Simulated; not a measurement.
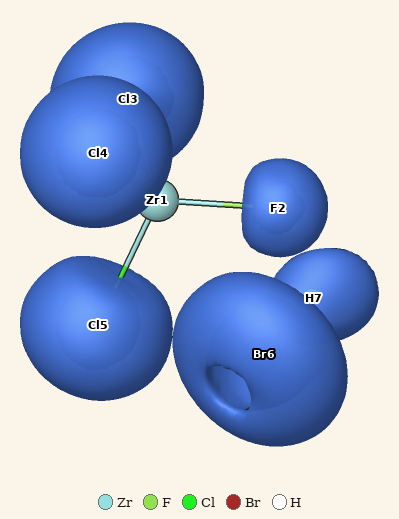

Cl₃FZr···HBr. Isosurface of the electron localisation function at 0.75 (blue), seen at an oblique angle. Only the valence region is drawn (cores and ρ < 0.01 e/Å³ removed).

Core potentials replace the inner electrons of Zr; not at a stationary point (largest force 1.2 eV/Å).

The calculation used RKS BLYP/def2-SVP.

The calculation's input:

```
crystal:
  periodic: [false, false, false]
  atoms:
    - { symbol: Zr, position_ang: [0.0, 0.0, 0.0] }
    - { symbol: F, position_ang: [0.0, 0.0, 2.33] }
    - { symbol: Cl, position_ang: [2.3764, 0.0, -0.8392] }
    - { symbol: Cl, position_ang: [-1.1869, 2.0563, -0.8392] }
    - { symbol: Cl, position_ang: [-1.1869, -2.0563, -0.8392] }
    - { symbol: Br, position_ang: [-2.847, 0.0, 0.946] }
    - { symbol: H, position_ang: [-1.2875, 0.0, 2.203] }
basis:
  gaussian: { orbitals: def2-SVP }
hamiltonian:
  xc: blyp
relax:
  f_tol: 0.15
  max_steps: 25
  restrain:
    - { distance: [0, 5], at: 3.9, k: 30.0 }
    - { distance: [6, 1], at: 2.12, k: 30.0 }
    - { distance: [0, 1], at: 1.98, k: 30.0 }
    - { distance: [6, 5], at: 1.55, k: 30.0 }
output:
  orbitals: {}
```

Run with:

```sh
dft run input.yaml --threads 4 --pin off --max-ram 5120MiB --backend cpu --events-out ev --progress --plain --runs-dir out
```

The fields are those of the run's last geometry, not of the input's.

Question: Identify the bonds, lone pairs and shells in this picture.

Answer: The ELF exceeds this value in one region around a hydrogen nucleus, one region wrapped around Br (its valence shell), three regions wrapped around Cl (the valence shell of each) and one region wrapped around F (its valence shell).

Values along some short contacts:
F2···H7 (2.12 Å): the ELF dips to about 0.05 between them. Zr–F (1.96 Å): the ELF peaks at about 0.85 in the valence shell of F, 0.6 Å from its nucleus, and drops to about 0.20 between the two atoms.

The BLYP/def2-SVP relaxation behind this (7 atoms in its input) needed 17 s on 4 threads of Arm Neoverse V2, with a peak memory of 0.23 GiB. The host was shared, so the time is rough. The program was a development build.
